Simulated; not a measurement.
CH7AlO3

Input file:

```
crystal:
  periodic: [false, false, false]
  atoms:
    - {symbol: Al, position_ang: [-0.691743, -0.509989, 0.551723]}
    - {symbol: H, position_ang: [0.086037, 0.225308, 1.956115]}
    - {symbol: O, position_ang: [-1.044396, -2.124803, 0.917703]}
    - {symbol: O, position_ang: [-1.736774, 0.562122, -0.253648]}
    - {symbol: H, position_ang: [0.797974, 0.255047, 1.174823]}
    - {symbol: O, position_ang: [1.008332, -0.132837, 0.023297]}
    - {symbol: C, position_ang: [1.426373, 0.780227, -0.978690]}
    - {symbol: H, position_ang: [-1.778879, -2.618636, 0.562999]}
    - {symbol: H, position_ang: [-2.689412, 0.534444, -0.212968]}
    - {symbol: H, position_ang: [2.464244, 1.063189, -0.795083]}
    - {symbol: H, position_ang: [1.362686, 0.292645, -1.953105]}
    - {symbol: H, position_ang: [0.795556, 1.673182, -0.993168]}
basis:
  gaussian: {orbitals: def2-TZVPP}
hamiltonian: {xc: pbe0, dispersion: d4}
output: {orbitals: {seedname: orbitals}}
```

Launched as:

```sh
dft run in.yaml --threads 8 --pin off --events-out ev --progress --plain --max-ram 19148MiB
```

A transition-state structure; geometry: PBE0-D4/def2-TZVP.

Method: RKS PBE0-D4/def2-TZVPP.

What will maps of the electron density and electron localisation function show?

Answer. C–O (1.42 Å): the density is about 2 e/Å³ at the midpoint, with its minimum of 1.7 e/Å³ about 0.5 Å from C; the ELF peaks at about 0.90 between the atoms; a shared but strongly polarised pair.
Al–O (1.70 Å): ρ at the midpoint is about 0.9 e/Å³; the ELF peaks at about 0.85 in the valence shell of O, 0.6 Å from its nucleus, and is about 0.50 at the midpoint.
O–H (0.95 Å): ρ is about 3.8 e/Å³ halfway; the ELF climbs to about 1 towards the hydrogen, as it does in any bond to H.
Al–O (1.82 Å): the density is about 0.68 e/Å³ at the midpoint; the ELF peaks at about 0.90 in the valence shell of O, 0.7 Å from its nucleus, and is about 0.50 at the midpoint.

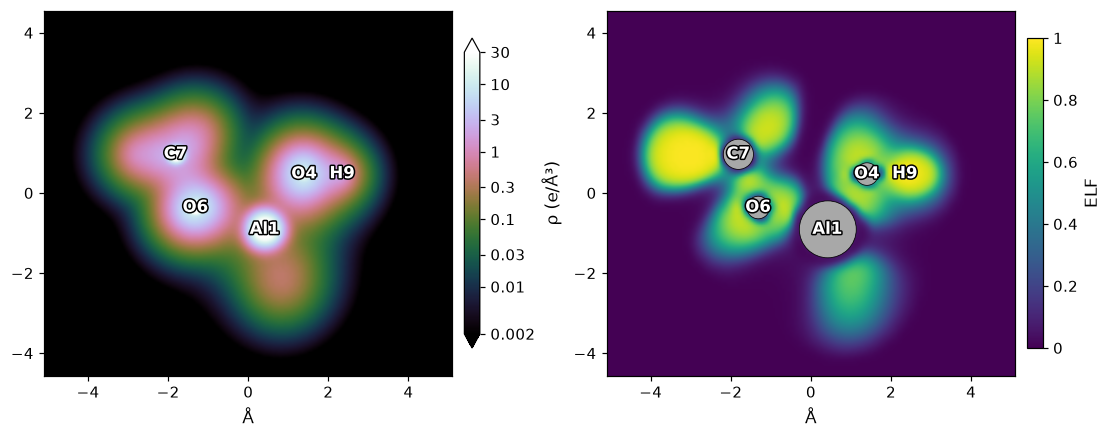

Computed electron density and electron localisation function on the plane of atoms Al1, O6 and C7, in this order. Grey discs cover the atomic cores in the ELF map. 

The PBE0-D4/def2-TZVPP run behind this (12 atoms in its input) took 1.7 s (wall time) on 8 threads of Intel Xeon Platinum 8259CL. The host was shared, so the time is rough. The program was a development build.
